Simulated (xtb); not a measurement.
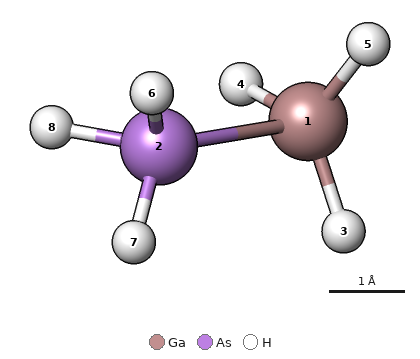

**Figure 1.** The structure (ball-and-stick view, seen at a tilt; atoms are numbered from 1 in the order of the input). Sticks mark near contacts. Bond lengths as drawn: As–Ga 2.74 Å, As–H 1.49 Å and Ga–H 1.56 Å.

# GaAsH$_{6}$: frequency calculation

System: GaAsH$_{6}$, SMILES [GaH3-][AsH3+].
Method: GFN2-xTB (xtb 6.7.1).

The geometry was optimised with GFN2-xTB.

## Input file (mol.coord)
```
$coord
     -0.957429741042      0.292756371227     -2.905718478270  ga
      0.696118412528     -0.224216004687      1.974839389279  as
      0.729547667673     -1.826042354226     -4.054653064781  h
     -3.788522934650     -0.292756371227     -2.360154546090  h
     -0.131657219103      3.096505227812     -3.240974790039  h
      1.914840584822      1.820977888212      3.488623398672  h
      2.656085657207     -2.065640729567      2.827805070151  h
     -0.944749678745     -0.909506286521      4.165145351288  h
$end
```

## File detailed.inp
```
$chrg 0
$spin 0
$symmetry
   desy=0.001
$end
```

Launched with:
```bash
xtb mol.coord -I detailed.inp --gfn2 --hess > xtb.out
```

## What the program printed
```
* xtb version 6.7.1
   ID    Z sym.   atoms
    1   31 ga     1
    2   33 as     2
    3    1 h      3-8

           -------------------------------------------------
          |                Calculation Setup                |
           -------------------------------------------------

          program call               : xtb mol.coord -I detailed.inp --gfn2 --hess
          coordinate file            : mol.coord
          omp threads                :                     1

           -------------------------------------------------
          |                 G F N 2 - x T B                 |
           -------------------------------------------------

      * Hamiltonian:
        H0-scaling (s, p, d)           1.850000    2.230000    2.230000
        zeta-weighting                 0.500000
      * Dispersion:
        s8                             2.700000
        a1                             0.520000
        a2                             5.000000
        s9                             5.000000
      * Repulsion:
        kExp                           1.500000    1.000000
        rExp                           1.000000
      * Coulomb:
        alpha                          2.000000
        third order                    shell-resolved
        anisotropic                    true
        a3                             3.000000
        a5                             4.000000
        cn-shift                       1.200000
        cn-exp                         4.000000
        max-rad                        5.000000

          ...................................................
          :                      SETUP                      :
          :.................................................:
          :  # basis functions                  26          :
          :  # atomic orbitals                  24          :
          :  # shells                           12          :
          :  # electrons                        14          :
          :  max. iterations                   250          :
          :  Hamiltonian                  GFN2-xTB          :
          :  restarted?                      false          :
          :  GBSA solvation                  false          :
          :  PC potential                    false          :
          :  electronic temp.          300.0000000     K    :
          :  accuracy                    1.0000000          :
          :  -> integral cutoff          0.2500000E+02      :
          :  -> integral neglect         0.1000000E-07      :
          :  -> SCF convergence          0.1000000E-05 Eh   :
          :  -> wf. convergence          0.1000000E-03 e    :
          :  Broyden damping             0.4000000          :
          :  net charge                          0          :
          :  unpaired electrons                  0          :
          ...................................................

 iter      E             dE          RMSdq      gap      omega  full diag
   1     -6.5543352 -0.655434E+01  0.132E+01    6.33       0.0  T
   2     -6.6066902 -0.523550E-01  0.756E+00    6.11       1.0  T
   3     -6.6092915 -0.260124E-02  0.377E+00    5.46       1.0  T
   4     -6.6088578  0.433664E-03  0.991E-01    5.42       1.0  T
   5     -6.6103557 -0.149788E-02  0.647E-01    5.44       1.0  T
   6     -6.6106064 -0.250771E-03  0.994E-02    5.53       1.0  T
   7     -6.6106237 -0.172722E-04  0.820E-02    5.51       1.0  T
   8     -6.6106250 -0.126907E-05  0.578E-02    5.51       1.0  T
   9     -6.6106251 -0.138455E-06  0.323E-02    5.51       1.1  T
  10     -6.6106259 -0.789117E-06  0.678E-03    5.51       5.2  T
  11     -6.6106259 -0.329313E-07  0.108E-03    5.51      32.7  T
  12     -6.6106259 -0.378167E-09  0.194E-04    5.51     182.6  T
  13     -6.6106259 -0.251958E-10  0.862E-05    5.51     410.1  T

   *** convergence criteria satisfied after 13 iterations ***

         #    Occupation            Energy/Eh            Energy/eV
      -------------------------------------------------------------
         1        2.0000           -0.6483572             -17.6427
         2        2.0000           -0.5584722             -15.1968
         3        2.0000           -0.4878308             -13.2746
         4        2.0000           -0.4878256             -13.2744
         5        2.0000           -0.4497288             -12.2377
         6        2.0000           -0.4170860             -11.3495
         7        2.0000           -0.4170841             -11.3494 (HOMO)
         8                         -0.2145539              -5.8383 (LUMO)
         9                         -0.2145295              -5.8376
        10                         -0.1664454              -4.5292
        11                         -0.0907049              -2.4682
        12                         -0.0875014              -2.3810
       ...                                ...                  ...
        24                          1.2526958              34.0876
      -------------------------------------------------------------
                  HL-Gap            0.2025302 Eh            5.5111 eV
             Fermi-level           -0.3158190 Eh           -8.5939 eV

 SCC (total)                   0 d,  0 h,  0 min,  0.004 sec
 SCC setup                      ...        0 min,  0.000 sec (  1.969%)
 Dispersion                     ...        0 min,  0.000 sec (  0.726%)
 classical contributions        ...        0 min,  0.000 sec (  0.308%)
 integral evaluation            ...        0 min,  0.001 sec ( 14.777%)
 iterations                     ...        0 min,  0.002 sec ( 56.143%)
 molecular gradient             ...        0 min,  0.001 sec ( 23.041%)
 printout                       ...        0 min,  0.000 sec (  2.860%)

         :::::::::::::::::::::::::::::::::::::::::::::::::::::
         ::                     SUMMARY                     ::
         :::::::::::::::::::::::::::::::::::::::::::::::::::::
         :: total energy              -6.580588705803 Eh    ::
         :: gradient norm              0.000006972813 Eh/a0 ::
         :: HOMO-LUMO gap              5.511126726630 eV    ::
         ::.................................................::
         :: SCC energy                -6.610623170227 Eh    ::
         :: -> isotropic ES            0.015952163107 Eh    ::
         :: -> anisotropic ES          0.003773976303 Eh    ::
         :: -> anisotropic XC          0.001482433844 Eh    ::
         :: -> dispersion             -0.003986880901 Eh    ::
         :: repulsion energy           0.030034464424 Eh    ::
         :: add. restraining           0.000000000000 Eh    ::
         :: total charge              -0.000000000000 e     ::
         :::::::::::::::::::::::::::::::::::::::::::::::::::::

           -------------------------------------------------
          |                Numerical Hessian                |
           -------------------------------------------------
step length          :   0.00500
SCC accuracy         :   0.30000
Hessian scale factor :   1.00000
frozen atoms in %    :   0.00000    0
RMS gradient         :   0.00001
estimated CPU  time      0.00 min

writing file <hessian>.

 projected vibrational frequencies (cm⁻¹)
eigval :       -0.00    -0.00    -0.00     0.00     0.00     0.00
eigval :      -37.37   -18.29   -17.93   114.76   363.17   363.22
eigval :      562.28   691.70   691.71   942.50  1005.55  1005.66
eigval :     1607.09  1700.98  1701.02  1966.07  1966.21  1978.88
           -------------------------------------------------
          |                Property Printout                |
           -------------------------------------------------

    * Orbital Energies and Occupations

         #    Occupation            Energy/Eh            Energy/eV
      -------------------------------------------------------------
         1        2.0000           -0.6483572             -17.6427
         2        2.0000           -0.5584730             -15.1968
         3        2.0000           -0.4878308             -13.2746
         4        2.0000           -0.4878256             -13.2744
         5        2.0000           -0.4497289             -12.2377
         6        2.0000           -0.4170863             -11.3495
         7        2.0000           -0.4170843             -11.3494 (HOMO)
         8                         -0.2145540              -5.8383 (LUMO)
         9                         -0.2145296              -5.8376
        10                         -0.1664458              -4.5292
        11                         -0.0907052              -2.4682
        12                         -0.0875017              -2.3810
        13                         -0.0874892              -2.3807
        14                         -0.0474545              -1.2913
        15                         -0.0474473              -1.2911
        16                          0.0995016               2.7076
        17                          0.0997074               2.7132
        18                          0.1570849               4.2745
       ...                                ...                  ...
        24                          1.2526955              34.0876
      -------------------------------------------------------------
                  HL-Gap            0.2025303 Eh            5.5111 eV
             Fermi-level           -0.3158191 Eh           -8.5939 eV

     #   Z          covCN         q      C6AA      α(0)
     1  31 ga       3.492     0.066   217.093    33.042
     2  33 as       3.698     0.133   210.376    26.579
     3   1 h        0.904    -0.093     5.348     3.618
     4   1 h        0.904    -0.094     5.349     3.618
     5   1 h        0.904    -0.093     5.348     3.618
     6   1 h        0.972     0.027     2.616     2.528
     7   1 h        0.972     0.027     2.616     2.528
     8   1 h        0.972     0.027     2.617     2.528

 Mol. C6AA /au·bohr⁶  :       1659.190332
 Mol. C8AA /au·bohr⁸  :     104124.482303
 Mol. α(0) /au        :         78.057981

Wiberg/Mayer (AO) data.
largest (>0.10) Wiberg bond orders for each atom

 ---------------------------------------------------------------------------
     #   Z sym  total        # sym  WBO       # sym  WBO       # sym  WBO
 ---------------------------------------------------------------------------
     1  31 ga   2.878 --     3 h    0.798     5 h    0.798     4 h    0.798
                             2 as   0.361
     2  33 as   3.318 --     8 h    0.942     6 h    0.941     7 h    0.941
                             1 ga   0.361
     3   1 h    0.991 --     1 ga   0.798
     4   1 h    0.991 --     1 ga   0.798
     5   1 h    0.991 --     1 ga   0.798
     6   1 h    0.999 --     2 as   0.941
     7   1 h    0.999 --     2 as   0.941
     8   1 h    0.999 --     2 as   0.942
 ---------------------------------------------------------------------------

Topologies differ in total number of bonds
Writing topology from bond orders to xtbtopo.mol

molecular dipole:
                 x           y           z       tot (Debye)
 q only:        0.427      -0.134       1.261
   full:        0.404      -0.126       1.192       3.215
molecular quadrupole (traceless):
                xx          xy          yy          xz          yz          zz
 q only:        0.006      -0.017      -0.028       0.070      -0.034       0.022
  q+dip:        0.287       0.022       0.367      -0.300       0.082      -0.654
   full:       -0.137      -0.036      -0.227       0.254      -0.091       0.364

           -------------------------------------------------
          |               Frequency Printout                |
           -------------------------------------------------
 projected vibrational frequencies (cm⁻¹)
eigval :       -0.00    -0.00    -0.00     0.00     0.00     0.00
eigval :      -37.37   -18.29   -17.93   114.76   363.17   363.22
eigval :      562.28   691.70   691.71   942.50  1005.55  1005.66
eigval :     1607.09  1700.98  1701.02  1966.07  1966.21  1978.88
 reduced masses (amu)
   1: 16.84   2: 66.66   3: 58.27   4: 64.17   5: 66.28   6: 68.57   7:  1.01   8:  4.05
Refinement of some symmetry elements was terminated before convergence was reached.
Some symmetry elements may remain unidentified.
Molecule has no symmetry elements
It seems to be the C1 point group
   9:  4.05  10: 70.03  11:  3.30  12:  3.30  13:  2.96  14:  2.53  15:  2.53  16:  3.34
  17:  1.52  18:  1.52  19:  1.05  20:  2.22  21:  2.22  22:  1.95  23:  1.95  24:  1.75
 IR intensities (km·mol⁻¹)
   1:  0.25   2:  0.98   3:  1.04   4:  0.06   5:  0.47   6:  0.12   7:  0.00   8:  1.19
   9:  1.20  10: 12.94  11: 22.79  12: 22.57  13:810.04  14:385.01  15:384.47  16:330.87
  17: 99.98  18: 99.90  19:  0.91  20:528.12  21:527.50  22:663.00  23:662.88  24:275.99
 Raman intensities (Ä⁴*amu⁻¹)
   1:  0.00   2:  0.00   3:  0.00   4:  0.00   5:  0.00   6:  0.00   7:  0.00   8:  0.00
   9:  0.00  10:  0.00  11:  0.00  12:  0.00  13:  0.00  14:  0.00  15:  0.00  16:  0.00
  17:  0.00  18:  0.00  19:  0.00  20:  0.00  21:  0.00  22:  0.00  23:  0.00  24:  0.00
 output can be read by thermo (or use thermo option).
 writing <g98.out> molden fake output.
 recommended (thermochemical) frequency scaling factor: 1.0
           -------------------------------------------------
          |             Thermodynamic Functions             |
           -------------------------------------------------

c1  symmetry found (for desy threshold:  0.10E-02) used in thermo
 inverting freq            2   18.292645331715754
 inverting freq            3   17.925970226255814

          ...................................................
          :                      SETUP                      :
          :.................................................:
          :  # frequencies                          17      :
          :  # imaginary freq.                       1      :
          :  linear?                             false      :
          :  only rotor calc.                    false      :
          :  symmetry                               c1      :
          :  rotational number                       1      :
          :  scaling factor                  1.0000000      :
          :  rotor cutoff                   50.0000000 cm⁻¹ :
          :  imag. cutoff                  -20.0000000 cm⁻¹ :
          :.................................................:

    mode    ω/cm⁻¹     T·S(HO)/kcal·mol⁻¹    T·S(FR)/kcal·mol⁻¹   T·S(vib)
   ------------------------------------------------------------------------
       1     18.29    -2.03082 (  1.76%)    -1.35309 ( 98.24%)    -1.36502
       2     17.93    -2.04281 (  1.63%)    -1.35906 ( 98.37%)    -1.37017
       3    114.76    -0.95015 ( 96.52%)    -0.81022 (  3.48%)    -0.94528
   ------------------------------------------------------------------------

   temp. (K)  partition function   enthalpy   heat capacity  entropy
                                   cal/mol     cal/K/mol   cal/K/mol   J/K/mol
 298.15  VIB   582.                 2352.670     11.175     16.036
         ROT  0.784E+05              888.752      2.981     25.377
         INT  0.456E+08             3241.422     14.156     41.413
         TR   0.179E+28             1481.254      4.968     40.922
         TOT                        4722.6758    19.1245    82.3348   344.4889

       T/K    H(0)-H(T)+PV         H(T)/Eh          T*S/Eh         G(T)/Eh
   ------------------------------------------------------------------------
    298.15    0.752606E-02    0.455647E-01    0.391199E-01    0.644473E-02
   ------------------------------------------------------------------------

         :::::::::::::::::::::::::::::::::::::::::::::::::::::
         ::                  THERMODYNAMIC                  ::
         :::::::::::::::::::::::::::::::::::::::::::::::::::::
         :: total free energy          -6.574143970938 Eh   ::
         ::.................................................::
         :: total energy               -6.580588705810 Eh   ::
         :: zero point energy           0.038038601742 Eh   ::
         :: G(RRHO) w/o ZPVE           -0.031593866869 Eh   ::
         :: G(RRHO) contrib.            0.006444734872 Eh   ::
         :::::::::::::::::::::::::::::::::::::::::::::::::::::
imag cut-off (cm-1) :    5.00
 found            3  significant imaginary frequencies
 writing imag mode distorted coords to xtbhess.coord
 for further optimization.

           -------------------------------------------------
          | TOTAL ENERGY               -6.580588705810 Eh   |
          | TOTAL ENTHALPY             -6.535024041050 Eh   |
          | TOTAL FREE ENERGY          -6.574143970938 Eh   |
          | GRADIENT NORM               0.000006972247 Eh/α |
          | HOMO-LUMO GAP               5.511131238783 eV   |
           -------------------------------------------------

------------------------------------------------------------------------
------------------------------------------------------------------------
 total:
 *  cpu-time:     0 d,  0 h,  0 min,  0.129 sec
 * ratio c/w:     1.000 speedup
 SCF:
 *  cpu-time:     0 d,  0 h,  0 min,  0.004 sec
 * ratio c/w:     0.999 speedup
 analytical hessian:
 *  cpu-time:     0 d,  0 h,  0 min,  0.113 sec
 * ratio c/w:     0.999 speedup
```

## File vibspectrum
```
$vibrational spectrum
#  mode     symmetry     wave number   IR intensity    selection rules
#                         cm**(-1)      (km*mol⁻¹)        IR
     1                      -0.00         0.00000          -
     2                      -0.00         0.00000          -
     3                      -0.00         0.00000          -
     4                       0.00         0.00000          -
     5                       0.00         0.00000          -
     6                       0.00         0.00000          -
     7        a            -37.37         0.00029         NO
     8        a            -18.29         1.19248         YES
     9        a            -17.93         1.20015         YES
    10        a            114.76        12.94476         YES
    11        a            363.17        22.78766         YES
    12        a            363.22        22.57111         YES
    13        a            562.28       810.03858         YES
    14        a            691.70       385.00581         YES
    15        a            691.71       384.46900         YES
    16        a            942.50       330.87335         YES
    17        a           1005.55        99.98310         YES
    18        a           1005.66        99.89713         YES
    19        a           1607.09         0.90980         YES
    20        a           1700.98       528.11946         YES
    21        a           1701.02       527.50027         YES
    22        a           1966.07       662.99921         YES
    23        a           1966.21       662.88215         YES
    24        a           1978.88       275.99141         YES
$end
```

## Standard error
```
normal termination of xtb
```

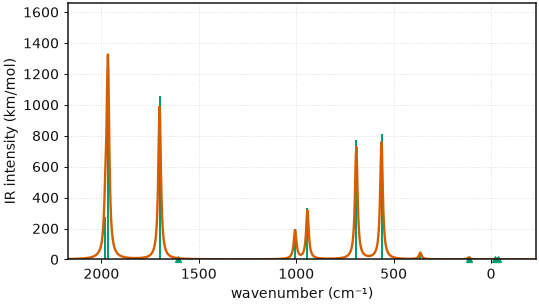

**Figure 2.** Harmonic infrared spectrum, unscaled: sticks (degenerate modes added up, dark ones marked on the axis) with a Lorentzian envelope of 16 cm⁻¹ full width, scaled to the tallest stick; imaginary modes are drawn at negative wavenumbers. 18 modes from 37i to 1979 cm⁻¹, 3 imaginary beyond 8i (37i, 18i, 18i cm⁻¹): not a minimum. The strongest line is at 1966 cm⁻¹ (1326 km/mol).

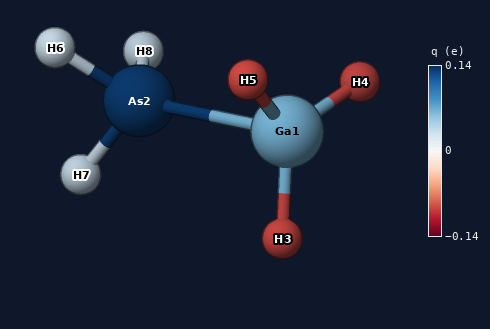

**Figure 3.** Mulliken charges, as the colour of each atom (ball-and-stick view, seen at a tilt; atoms are numbered from 1 in the order of the input). By element: Ga +0.07, As +0.13 and H −0.09 to +0.03 e.

## Results in brief

| quantity | value |
| --- | --- |
| outcome | converged |
| electrons treated | 14 |
| total energy | −6.580589 hartree |
| dispersion energy | −0.003987 hartree |
| basis functions | 26 |
| HOMO | −11.35 eV |
| LUMO | −5.84 eV |
| zero-point energy | 0.038039 hartree |
| dipole moment | 3.22 D |
| wavenumbers, lowest and highest | 37i and 1979 cm⁻¹ |
| hardware | 1 thread of Intel Xeon @ 2.70GHz, 189 GiB of memory available, shared host |
| peak memory | 0.071 GiB |

Settings chosen away from the usual ones: method = gfn2-xtb; task = frequencies; x = {"symmetry_threshold": 0.001}; geo = {"prev": "A"}.
